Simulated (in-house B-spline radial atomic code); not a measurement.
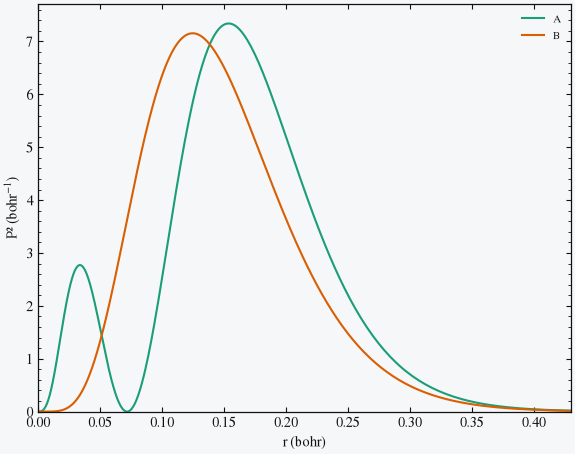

Po⁵⁶⁺ (Z = 84, 28 electrons); electrons: [Ar] 3d10. Level of theory: scalar-relativistic (spin-free one-electron X2C) AM05, spin-polarised, spherical fractional occupations, Fermi nucleus, basis-set limit. Computed with an in-house B-spline radial code. Radial functions and radii carry no picture-change correction.

```
Z = 84
electrons = 28.0
configuration = [Ar] 3d10
hamiltonian = x2c
method = am05
spin_polarised = True
nucleus = fermi
rms_radius = 5.5628
mass_number = 209
atomic_mass = 208.982430361
speed_of_light = 137.035999084
```

The plot shows the radial probability densities P² of 3d and 3p.

Which curve belongs to which orbital?

A is 3p; B is 3d. 3d: outer maximum at 0.125 bohr, ⟨r⟩ = 0.150 bohr, 0 nodes, eigenvalue −5759 eV; 3p: outer maximum at 0.154 bohr, ⟨r⟩ = 0.165 bohr, 1 node, eigenvalue −6440 eV.

Cost: the calculation behind this took 0.34 s on one thread (processor not recorded).
